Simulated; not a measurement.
```xyz
5
charge 1, multiplicity 1
B    -0.1596   -0.7199   -0.2333
C    -0.0613    0.7250    0.0749
S     1.1619   -0.0702    0.8257
H    -0.5901   -1.7052   -0.7054
H    -0.3509    1.7703    0.0380
```

Describe the molecule in this file.

It has 5 atoms: 1 carbon, 2 hydrogen, 1 boron and 1 sulfur (CH₂BS⁺). SMILES: `B1[CH+]S1`. Among its groups: B–H bond. The point group is Cs. All atoms lie on one plane.

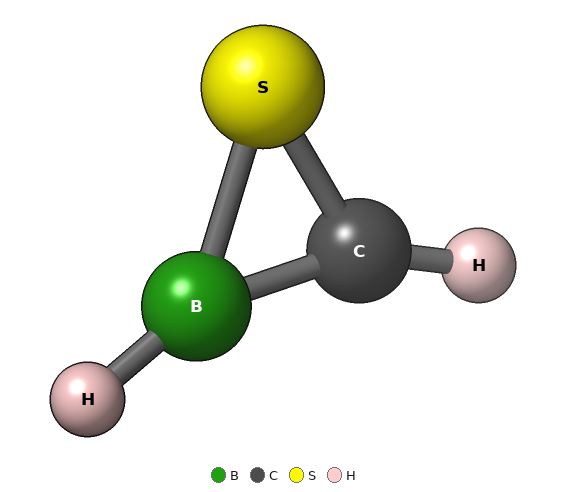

Simulated data, not a measurement (program: the program).

Timing: the wB97M-V/def2-TZVPP run behind this (5 atoms in its input) needed 3.3 s on 2 threads of Arm Neoverse V2. The host was shared with other jobs. The program was a development build.
